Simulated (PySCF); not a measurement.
# B2BrH5O2Si: NMR shifts at several levels of theory

Aim: compute the NMR shifts of B2BrH5O2Si (`BOB(Br)O[SiH3]`) at several levels, and see how far they spread and what each costs.

The runs use PySCF 2.14.0, with density-fitted response routines of our own; the level of theory stands in each step. All values are computed, except where a source is named. Atoms count from 0, in the outputs and in this text.

## Step 1: The starting structure

11 atoms, charge 0, multiplicity 1; geometry from: GFN2-xTB. The atoms were then displaced at random by about 0.01 Å, so the start is not that level's minimum.

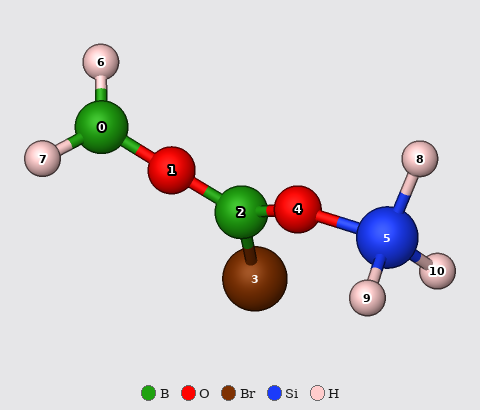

The starting geometry (boron green, oxygen red, bromine brown, silicon blue, hydrogen pink), atoms numbered.

## Step 2: Relaxing the molecule at PBE0-D3(BJ)/def2-SVP

What the job is given:

```
{"job": {"xc": "PBE0", "basis": "def2-SVP", "d3": "d3bj", "grid": 1, "shake": 0.01, "kind": "geom"}, "charge": 0, "multiplicity": 1}
B      2.764270    -0.466880     0.427090
O      1.499300    -0.356020     0.009190
B      0.248410    -0.303070    -0.422930
Br    -0.050580    -1.091560    -2.125740
O     -0.722680     0.249280     0.249980
Si    -2.298910     0.654340     0.398690
H      3.075940    -1.385790     1.050370
H      3.514470     0.423860     0.142060
H     -2.563570     0.326540     1.816850
H     -2.330490     2.071790     0.092200
H     -3.098060    -0.148330    -0.524680
```

Run with:

```bash
$ OMP_NUM_THREADS=1 python probes_run.py task.json out
```

One launch serves the whole session: the jobs run in the order shown.

The log of the run:

```text
step   0  E = -3065.78818054  max force = 0.023881
step   1  E = -3065.79563876  max force = 0.005798
step   2  E = -3065.79605511  max force = 0.003041
step   3  E = -3065.79618292  max force = 0.003913
step   4  E = -3065.79631954  max force = 0.003218
step   5  E = -3065.79643289  max force = 0.001906
step   6  E = -3065.79648116  max force = 0.000790
step   7  E = -3065.79651922  max force = 0.001071
step   8  E = -3065.79665077  max force = 0.002906
step   9  E = -3065.79662468  max force = 0.007549
step  10  E = -3065.79693251  max force = 0.003858
step  11  E = -3065.79711645  max force = 0.002324
step  12  E = -3065.79739678  max force = 0.002121
step  13  E = -3065.79745446  max force = 0.000800
step  14  E = -3065.79746721  max force = 0.000399
optimisation converged
```

Run time: 1.8 min. Hardware: 1 thread of Arm Neoverse V2, shared host; peak memory 0.54 GiB.

Along the way:

| step | energy from step 0 (eV) | largest force component (eV/Å) |
| --- | --- | --- |
| 0 | 0.0000 | 1.2280 |
| 1 | -0.2029 | 0.2981 |
| 2 | -0.2143 | 0.1564 |
| 3 | -0.2178 | 0.2012 |
| 4 | -0.2215 | 0.1655 |
| 5 | -0.2246 | 0.0980 |
| 6 | -0.2259 | 0.0406 |
| 7 | -0.2269 | 0.0551 |
| 8 | -0.2305 | 0.1494 |
| 9 | -0.2298 | 0.3882 |
| 10 | -0.2382 | 0.1984 |
| 11 | -0.2432 | 0.1195 |
| 12 | -0.2508 | 0.1091 |
| 13 | -0.2524 | 0.0411 |
| 14 | -0.2527 | 0.0205 |

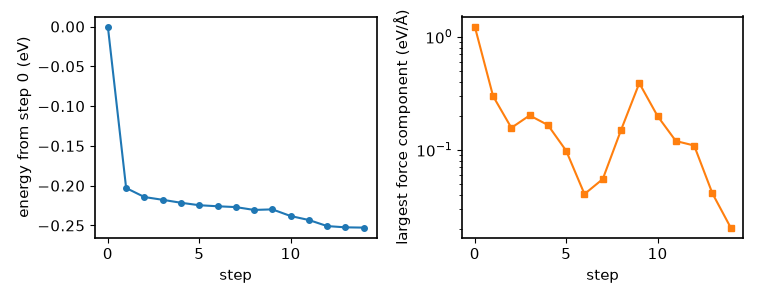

Energy and force, step by step.

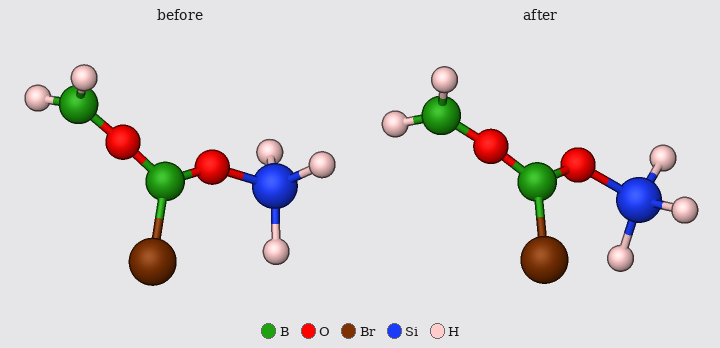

The geometry before (left) and after (right).

Close pairs (by a distance rule), those that changed most:

| bond | before (Å) | after (Å) | change (Å) |
| --- | --- | --- | --- |
| B0–H6 | 1.153 | 1.210 | +0.057 |
| O4–Si5 | 1.634 | 1.687 | +0.053 |
| B2–Br3 | 1.900 | 1.947 | +0.047 |
| Si5–H9 | 1.451 | 1.489 | +0.038 |
| B2–O4 | 1.304 | 1.341 | +0.037 |
| Si5–H10 | 1.461 | 1.489 | +0.028 |
| B0–H7 | 1.199 | 1.209 | +0.010 |
| O1–B2 | 1.324 | 1.334 | +0.009 |

The next job starts from the end point, and lists it.

| at the end point | value |
| --- | --- |
| point group (found at 0.08 Å tolerance) | C1 |
| rotational constants (GHz, main isotopes) | 1.916, 1.405, 0.825 |
| dipole moment (D) | 1.19 |

## Step 3: NMR shieldings: PBE0/pcSseg-1

What the job is given:

```
{"job": {"kind": "nmr", "xc": "PBE0", "basis": "pcSseg-1", "pop": false}, "charge": 0, "multiplicity": 1}
B      3.122847    -1.247420    -0.930469
O      1.852361    -0.975467    -1.250722
B      0.589059    -0.802636    -1.642342
Br     0.158781    -1.117648    -3.515316
O     -0.367381    -0.418715    -0.784116
Si    -2.025646    -0.163680    -0.964559
H      3.410418    -2.374838    -0.598669
H      3.934742    -0.352473    -0.981221
H     -2.528980     0.172405     0.393021
H     -2.260602     0.967436    -1.903499
H     -2.674947    -1.406048    -1.466704
```

Method: GIAO PBE0/pcSseg-1 NMR shielding, non-relativistic, gas phase.

The log of the run:

```text
coarse grid: 46824 points
cycle   1  E = -3065.9009416110  dE = -5.807e-01  |g| = 1.091e+00  |ddm| = 2.973e+00
cycle   2  E = -3065.6861035704  dE =  2.148e-01  |g| = 1.424e+00  |ddm| = 1.331e+00
cycle   3  E = -3066.0258648480  dE = -3.398e-01  |g| = 2.416e-01  |ddm| = 1.044e+00
cycle   4  E = -3066.0362720301  dE = -1.041e-02  |g| = 4.444e-02  |ddm| = 1.949e-01
cycle   5  E = -3066.0366913221  dE = -4.193e-04  |g| = 1.786e-02  |ddm| = 5.279e-02
cycle   6  E = -3066.0367681693  dE = -7.685e-05  |g| = 2.759e-03  |ddm| = 1.592e-02
cycle   7  E = -3066.0367688270  dE = -6.577e-07  |g| = 1.328e-03  |ddm| = 2.603e-03
final grid: 96696 points
cycle   8  E = -3066.0367333948  dE =  5.369e-07  |g| = 2.248e-03  |ddm| = 2.103e-03
cycle   9  E = -3066.0367317008  dE =  1.694e-06  |g| = 3.861e-03  |ddm| = 3.284e-03
cycle  10  E = -3066.0367342641  dE = -2.563e-06  |g| = 1.252e-04  |ddm| = 2.055e-03
cycle  11  E = -3066.0367342665  dE = -2.316e-09  |g| = 8.747e-06  |ddm| = 1.014e-04
cycle  12  E = -3066.0367342665  dE = -1.910e-11  |g| = 4.221e-06  |ddm| = 1.445e-05
converged SCF energy = -3066.0367342665

GIAO shielding tensors (ppm)
atom      isotropic    diamagn.    paramagn.     s11        s22        s33       span
  0 B       55.727     193.728    -138.001      1.823     59.304    106.054    104.231
  1 O       56.518     389.975    -333.457    -38.653     12.001    196.206    234.859
  2 B       79.536     196.997    -117.461     67.143     85.103     86.363     19.221
  3 Br    2463.114    3123.752    -660.637   2189.907   2349.061   2850.375    660.467
  4 O      207.853     397.751    -189.899     80.903    255.877    286.778    205.875
  5 Si     382.015     877.871    -495.856    342.841    352.754    450.450    107.609
  6 H       25.840      28.408      -2.569     24.876     25.329     27.315      2.439
  7 H       25.855      28.922      -3.066     24.900     25.415     27.250      2.350
  8 H       26.362      28.715      -2.353     22.996     24.526     31.564      8.568
  9 H       26.246      27.973      -1.727     22.824     25.202     30.713      7.888
 10 H       26.222      27.583      -1.361     22.725     25.393     30.548      7.823
```

Wall time 14 s (1 thread of Arm Neoverse V2, shared host); peak memory 0.88 GiB.

Shifts follow as δ = σ(reference) − σ, with reference shieldings (ppm) from runs at the same level and on the same kind of geometry: 1H TMS 31.27, 29Si TMS 352.0, 17O H2O 334.6, 11B BF3·OEt2 100.7, 79Br HBr 2584. The references are single molecules in the gas phase, so shifts against H2O, NH3, PH3, H3PO4 or CFCl3 are not on the usual liquid scales and can be off by tens of ppm. Atoms listed in one row are averaged.

| atoms | environment | σ (ppm) | δ (ppm) |
| --- | --- | --- | --- |
| H6, H7 | hydrogen on a boron bonded to O | 25.85 | 5.42 |
| H8, H9, H10 | hydrogen on a silicon bonded to O | 26.28 | 4.99 |
| B0 | boron bonded to O, 2 H | 55.7 | 45.0 |
| B2 | boron bonded to Br, 2 O | 79.5 | 21.2 |
| O1 | oxygen bonded to 2 B | 56.5 | 278.0 |
| O4 | oxygen bonded to B, Si | 207.9 | 126.7 |
| Br3 | bromine bonded to B | 2463 | 121 |
| Si5 | silicon bonded to O, 3 H | 382.0 | -30.0 |

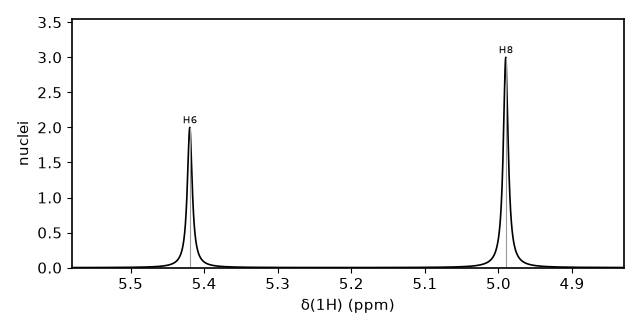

1H lines at the computed shifts, without couplings. Lines are broadened to a width of 0.01 ppm (Lorentzian).

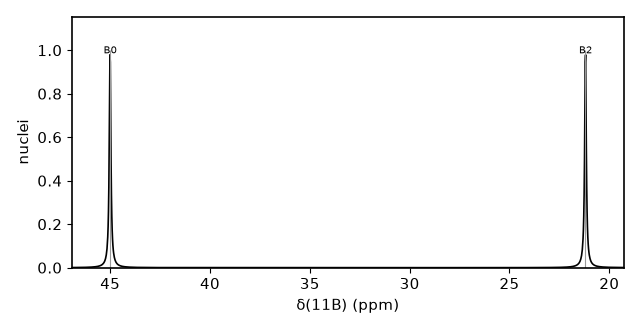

11B lines at the computed shifts, without couplings. Lines are broadened to a width of 0.10 ppm (Lorentzian).

## Step 4: Shielding tensors: mPW1PW91/pcSseg-1

Settings changed since step 3:

```diff
@@ -1,2 +1,2 @@
-{"job": {"kind": "nmr", "xc": "PBE0", "basis": "pcSseg-1", "pop": false}, "charge": 0, "multiplicity": 1}
+{"job": {"kind": "nmr", "xc": "mPW1PW91", "basis": "pcSseg-1", "pop": false}, "charge": 0, "multiplicity": 1}
 B      3.122847    -1.247420    -0.930469
```

Level: GIAO mPW1PW91/pcSseg-1 NMR shielding, non-relativistic, gas phase.

The log of the run:

```text
coarse grid: 46824 points
cycle   1  E = -3066.6990282139  dE = -5.774e-01  |g| = 1.101e+00  |ddm| = 2.968e+00
cycle   2  E = -3066.4746100697  dE =  2.244e-01  |g| = 1.452e+00  |ddm| = 1.348e+00
cycle   3  E = -3066.8292701988  dE = -3.547e-01  |g| = 2.378e-01  |ddm| = 1.053e+00
cycle   4  E = -3066.8393620812  dE = -1.009e-02  |g| = 4.514e-02  |ddm| = 1.943e-01
cycle   5  E = -3066.8398097347  dE = -4.477e-04  |g| = 1.819e-02  |ddm| = 5.416e-02
cycle   6  E = -3066.8398878433  dE = -7.811e-05  |g| = 2.792e-03  |ddm| = 1.601e-02
cycle   7  E = -3066.8398884653  dE = -6.220e-07  |g| = 1.432e-03  |ddm| = 2.591e-03
final grid: 96696 points
cycle   8  E = -3066.8398264544  dE =  6.400e-07  |g| = 2.439e-03  |ddm| = 2.219e-03
cycle   9  E = -3066.8398244522  dE =  2.002e-06  |g| = 4.196e-03  |ddm| = 3.532e-03
cycle  10  E = -3066.8398274809  dE = -3.029e-06  |g| = 1.170e-04  |ddm| = 2.212e-03
cycle  11  E = -3066.8398274833  dE = -2.344e-09  |g| = 9.571e-06  |ddm| = 9.819e-05
cycle  12  E = -3066.8398274833  dE = -1.728e-11  |g| = 5.413e-06  |ddm| = 1.627e-05
converged SCF energy = -3066.8398274833

GIAO shielding tensors (ppm)
atom      isotropic    diamagn.    paramagn.     s11        s22        s33       span
  0 B       56.220     193.656    -137.436      3.041     59.708    105.911    102.870
  1 O       58.228     390.163    -331.935    -35.042     13.664    196.062    231.103
  2 B       79.490     196.928    -117.438     67.280     84.908     86.282     19.002
  3 Br    2460.592    3123.976    -663.384   2184.826   2345.314   2851.636    666.811
  4 O      207.439     398.036    -190.597     81.196    255.164    285.958    204.762
  5 Si     380.843     877.927    -497.084    342.670    352.384    447.475    104.805
  6 H       25.936      28.468      -2.532     24.966     25.406     27.437      2.471
  7 H       25.951      28.982      -3.031     24.990     25.489     27.375      2.385
  8 H       26.463      28.800      -2.337     23.098     24.626     31.665      8.567
  9 H       26.344      28.049      -1.705     22.922     25.312     30.799      7.877
 10 H       26.320      27.650      -1.330     22.821     25.504     30.636      7.814
```

Run time: 15 s. Hardware: 1 thread of Arm Neoverse V2, shared host; peak memory 0.88 GiB.

Key values: δ B0 44.6, B2 21.3, O1 275.1, O4 125.9, H6 5.37, H8 4.94 ppm (means over like atoms).

## Step 5: Shielding tensors: WP04/pcSseg-1

Settings changed since step 4:

```diff
@@ -1,2 +1,2 @@
-{"job": {"kind": "nmr", "xc": "mPW1PW91", "basis": "pcSseg-1", "pop": false}, "charge": 0, "multiplicity": 1}
+{"job": {"kind": "nmr", "xc": "WP04", "basis": "pcSseg-1", "pop": false}, "charge": 0, "multiplicity": 1}
 B      3.122847    -1.247420    -0.930469
```

Method: GIAO WP04/pcSseg-1 NMR shielding, non-relativistic, gas phase.

The log of the run:

```text
coarse grid: 46824 points
cycle   1  E = -3086.8261616842  dE = -5.290e-01  |g| = 1.368e+00  |ddm| = 2.995e+00
cycle   2  E = -3085.9965584845  dE =  8.296e-01  |g| = 2.411e+00  |ddm| = 2.281e+00
cycle   3  E = -3087.0967734512  dE = -1.100e+00  |g| = 2.510e-01  |ddm| = 1.846e+00
cycle   4  E = -3087.1070511445  dE = -1.028e-02  |g| = 1.517e-01  |ddm| = 3.653e-01
cycle   5  E = -3087.1119925683  dE = -4.941e-03  |g| = 1.369e-02  |ddm| = 1.395e-01
cycle   6  E = -3087.1120230592  dE = -3.049e-05  |g| = 9.115e-03  |ddm| = 2.174e-02
cycle   7  E = -3087.1120377059  dE = -1.465e-05  |g| = 3.124e-03  |ddm| = 7.359e-03
cycle   8  E = -3087.1120392099  dE = -1.504e-06  |g| = 9.592e-04  |ddm| = 2.168e-03
final grid: 96696 points
cycle   9  E = -3087.1119688394  dE =  2.817e-07  |g| = 1.551e-03  |ddm| = 2.080e-03
cycle  10  E = -3087.1119678422  dE =  9.971e-07  |g| = 2.760e-03  |ddm| = 2.793e-03
cycle  11  E = -3087.1119693317  dE = -1.489e-06  |g| = 2.482e-04  |ddm| = 1.733e-03
cycle  12  E = -3087.1119693443  dE = -1.260e-08  |g| = 4.207e-05  |ddm| = 1.882e-04
cycle  13  E = -3087.1119693446  dE = -2.638e-10  |g| = 3.326e-06  |ddm| = 3.003e-05
converged SCF energy = -3087.1119693446

GIAO shielding tensors (ppm)
atom      isotropic    diamagn.    paramagn.     s11        s22        s33       span
  0 B       54.091     193.765    -139.674      5.931     57.450     98.894     92.963
  1 O       77.546     393.571    -316.025      1.986     33.465    197.187    195.201
  2 B       73.080     197.476    -124.396     61.244     78.020     79.975     18.731
  3 Br    2402.092    3130.268    -728.175   2086.298   2258.538   2861.442    775.144
  4 O      203.084     402.023    -198.938     86.540    247.660    275.053    188.514
  5 Si     377.371     879.839    -502.468    347.171    357.000    427.941     80.770
  6 H       26.867      29.029      -2.162     25.850     26.179     28.572      2.723
  7 H       26.880      29.614      -2.733     25.874     26.250     28.517      2.643
  8 H       27.447      29.868      -2.421     24.132     25.608     32.599      8.467
  9 H       27.296      28.906      -1.610     23.925     26.372     31.593      7.667
 10 H       27.275      28.340      -1.066     23.825     26.565     31.434      7.609
```

It took 15 s on 1 thread of Arm Neoverse V2, shared host; peak memory 0.85 GiB.

In short: δ B0 41.6, B2 22.6, O1 240.0, O4 114.5, H6 4.69, H8 4.22 ppm (means over like atoms).

## Step 6: NMR shieldings: B97-2/pcSseg-1

Settings changed since step 5:

```diff
@@ -1,2 +1,2 @@
-{"job": {"kind": "nmr", "xc": "WP04", "basis": "pcSseg-1", "pop": false}, "charge": 0, "multiplicity": 1}
+{"job": {"kind": "nmr", "xc": "B97-2", "basis": "pcSseg-1", "pop": false}, "charge": 0, "multiplicity": 1}
 B      3.122847    -1.247420    -0.930469
```

With the program's defaults for keys left out, this is: GIAO B97-2/pcSseg-1 NMR shielding, non-relativistic, gas phase.

The log of the run:

```text
coarse grid: 46824 points
cycle   1  E = -3067.1711079029  dE = -5.858e-01  |g| = 1.077e+00  |ddm| = 2.964e+00
cycle   2  E = -3066.9087630493  dE =  2.623e-01  |g| = 1.505e+00  |ddm| = 1.429e+00
cycle   3  E = -3067.3060958759  dE = -3.973e-01  |g| = 2.213e-01  |ddm| = 1.122e+00
cycle   4  E = -3067.3151229853  dE = -9.027e-03  |g| = 5.345e-02  |ddm| = 2.095e-01
cycle   5  E = -3067.3159014725  dE = -7.785e-04  |g| = 1.878e-02  |ddm| = 6.705e-02
cycle   6  E = -3067.3159729906  dE = -7.152e-05  |g| = 2.274e-03  |ddm| = 1.523e-02
cycle   7  E = -3067.3159733286  dE = -3.380e-07  |g| = 1.139e-03  |ddm| = 2.099e-03
final grid: 96696 points
cycle   8  E = -3067.3159084878  dE =  3.989e-07  |g| = 1.947e-03  |ddm| = 1.860e-03
cycle   9  E = -3067.3159071146  dE =  1.373e-06  |g| = 3.420e-03  |ddm| = 2.900e-03
cycle  10  E = -3067.3159091419  dE = -2.027e-06  |g| = 1.115e-04  |ddm| = 1.841e-03
cycle  11  E = -3067.3159091438  dE = -1.871e-09  |g| = 8.637e-06  |ddm| = 9.465e-05
cycle  12  E = -3067.3159091438  dE = -1.501e-11  |g| = 2.479e-06  |ddm| = 1.031e-05
converged SCF energy = -3067.3159091438

GIAO shielding tensors (ppm)
atom      isotropic    diamagn.    paramagn.     s11        s22        s33       span
  0 B       59.411     193.659    -134.247      9.528     62.598    106.109     96.580
  1 O       66.992     390.215    -323.223    -21.876     22.204    200.649    222.526
  2 B       81.231     197.126    -115.895     69.836     85.437     88.419     18.583
  3 Br    2461.049    3125.010    -663.961   2187.986   2340.358   2854.803    666.817
  4 O      210.741     398.190    -187.449     88.493    257.714    286.017    197.523
  5 Si     389.218     878.001    -488.782    352.475    362.262    452.917    100.441
  6 H       26.073      28.577      -2.503     25.061     25.533     27.627      2.567
  7 H       26.089      29.102      -3.013     25.085     25.604     27.578      2.493
  8 H       26.594      28.965      -2.371     23.236     24.761     31.785      8.550
  9 H       26.469      28.184      -1.715     23.051     25.447     30.908      7.857
 10 H       26.445      27.768      -1.323     22.951     25.638     30.744      7.793
```

Run time: 15 s. Hardware: 1 thread of Arm Neoverse V2, shared host; peak memory 0.88 GiB.

In short: δ B0 42.4, B2 20.6, O1 264.6, O4 120.9, H6 5.29, H8 4.87 ppm (means over like atoms).

## Step 7: NMR shieldings: BHandHLYP/pcSseg-1

Settings changed since step 6:

```diff
@@ -1,2 +1,2 @@
-{"job": {"kind": "nmr", "xc": "B97-2", "basis": "pcSseg-1", "pop": false}, "charge": 0, "multiplicity": 1}
+{"job": {"kind": "nmr", "xc": "BHandHLYP", "basis": "pcSseg-1", "pop": false}, "charge": 0, "multiplicity": 1}
 B      3.122847    -1.247420    -0.930469
```

With the program's defaults for keys left out, this is: GIAO BHandHLYP/pcSseg-1 NMR shielding, non-relativistic, gas phase.

The log of the run:

```text
coarse grid: 46824 points
cycle   1  E = -3066.4608444104  dE = -5.462e-01  |g| = 9.822e-01  |ddm| = 2.905e+00
cycle   2  E = -3066.4315307813  dE =  2.931e-02  |g| = 9.743e-01  |ddm| = 9.512e-01
cycle   3  E = -3066.5839755972  dE = -1.524e-01  |g| = 1.376e-01  |ddm| = 6.107e-01
cycle   4  E = -3066.5872268209  dE = -3.251e-03  |g| = 2.539e-02  |ddm| = 1.060e-01
cycle   5  E = -3066.5873704670  dE = -1.436e-04  |g| = 8.717e-03  |ddm| = 2.862e-02
cycle   6  E = -3066.5873879832  dE = -1.752e-05  |g| = 2.114e-03  |ddm| = 7.824e-03
cycle   7  E = -3066.5873885607  dE = -5.775e-07  |g| = 8.311e-04  |ddm| = 1.742e-03
final grid: 96696 points
cycle   8  E = -3066.5873533108  dE =  5.033e-08  |g| = 1.052e-03  |ddm| = 1.132e-03
cycle   9  E = -3066.5873531936  dE =  1.172e-07  |g| = 1.351e-03  |ddm| = 1.231e-03
cycle  10  E = -3066.5873535011  dE = -3.075e-07  |g| = 3.885e-05  |ddm| = 6.853e-04
cycle  11  E = -3066.5873535015  dE = -3.670e-10  |g| = 5.694e-06  |ddm| = 3.414e-05
converged SCF energy = -3066.5873535015

GIAO shielding tensors (ppm)
atom      isotropic    diamagn.    paramagn.     s11        s22        s33       span
  0 B       59.084     192.091    -133.007      7.217     62.888    107.146     99.929
  1 O       76.352     391.020    -314.669    -12.136     30.347    210.844    222.980
  2 B       81.307     195.178    -113.871     69.684     86.742     87.495     17.811
  3 Br    2508.539    3124.234    -615.695   2239.542   2388.258   2897.816    658.274
  4 O      215.838     399.350    -183.511     95.594    261.741    290.180    194.586
  5 Si     393.505     876.468    -482.963    359.287    368.596    452.632     93.345
  6 H       26.283      28.579      -2.295     25.137     25.671     28.041      2.904
  7 H       26.294      29.054      -2.760     25.156     25.734     27.993      2.837
  8 H       26.792      28.899      -2.107     23.391     24.879     32.106      8.714
  9 H       26.703      28.216      -1.514     23.251     25.688     31.169      7.918
 10 H       26.681      27.832      -1.151     23.152     25.891     31.001      7.849
```

Run time: 14 s. Hardware: 1 thread of Arm Neoverse V2, shared host; peak memory 0.88 GiB.

In short: δ B0 45.5, B2 23.3, O1 258.4, O4 118.9, H6 5.15, H8 4.72 ppm (means over like atoms).

## Step 8: Shielding tensors: CAM-B3LYP/pcSseg-1

Settings changed since step 7:

```diff
@@ -1,2 +1,2 @@
-{"job": {"kind": "nmr", "xc": "BHandHLYP", "basis": "pcSseg-1", "pop": false}, "charge": 0, "multiplicity": 1}
+{"job": {"kind": "nmr", "xc": "CAM-B3LYP", "basis": "pcSseg-1", "pop": false}, "charge": 0, "multiplicity": 1}
 B      3.122847    -1.247420    -0.930469
```

Method: GIAO CAM-B3LYP/pcSseg-1 NMR shielding, non-relativistic, gas phase.

The log of the run:

```text
coarse grid: 46824 points
cycle   1  E = -3066.6026187690  dE = -5.205e-01  |g| = 1.138e+00  |ddm| = 2.906e+00
cycle   2  E = -3066.5141952192  dE =  8.842e-02  |g| = 1.243e+00  |ddm| = 1.117e+00
cycle   3  E = -3066.7539001904  dE = -2.397e-01  |g| = 1.839e-01  |ddm| = 7.550e-01
cycle   4  E = -3066.7595591126  dE = -5.659e-03  |g| = 3.290e-02  |ddm| = 1.309e-01
cycle   5  E = -3066.7597683848  dE = -2.093e-04  |g| = 9.638e-03  |ddm| = 3.203e-02
cycle   6  E = -3066.7597891075  dE = -2.072e-05  |g| = 3.366e-03  |ddm| = 9.039e-03
cycle   7  E = -3066.7597906950  dE = -1.587e-06  |g| = 1.344e-03  |ddm| = 2.656e-03
final grid: 96696 points
cycle   8  E = -3066.7597343361  dE =  2.242e-07  |g| = 1.854e-03  |ddm| = 1.834e-03
cycle   9  E = -3066.7597337706  dE =  5.655e-07  |g| = 2.644e-03  |ddm| = 2.157e-03
cycle  10  E = -3066.7597349122  dE = -1.142e-06  |g| = 8.222e-05  |ddm| = 1.262e-03
cycle  11  E = -3066.7597349138  dE = -1.589e-09  |g| = 1.072e-05  |ddm| = 6.924e-05
cycle  12  E = -3066.7597349138  dE = -3.547e-11  |g| = 8.977e-06  |ddm| = 2.047e-05
converged SCF energy = -3066.7597349138

GIAO shielding tensors (ppm)
atom      isotropic    diamagn.    paramagn.     s11        s22        s33       span
  0 B       52.444     192.878    -140.434     -4.138     56.242    105.228    109.366
  1 O       58.861     390.650    -331.788    -37.855     12.897    201.541    239.396
  2 B       76.792     196.572    -119.781     63.564     82.765     84.047     20.483
  3 Br    2463.103    3123.964    -660.861   2183.958   2335.787   2869.563    685.605
  4 O      210.195     398.624    -188.428     85.409    256.096    289.082    203.673
  5 Si     376.485     877.516    -501.031    337.102    347.769    444.584    107.482
  6 H       25.989      28.533      -2.544     24.993     25.432     27.542      2.549
  7 H       26.003      29.014      -3.010     25.017     25.521     27.472      2.455
  8 H       26.513      28.826      -2.313     23.156     24.663     31.720      8.564
  9 H       26.419      28.130      -1.711     23.024     25.381     30.853      7.829
 10 H       26.397      27.731      -1.334     22.926     25.575     30.689      7.763
```

It took 20 s on 1 thread of Arm Neoverse V2, shared host; peak memory 0.91 GiB.

In short: δ B0 46.9, B2 22.6, O1 279.7, O4 128.4, H6 5.33, H8 4.89 ppm (means over like atoms).

[end of part 1 of 2]
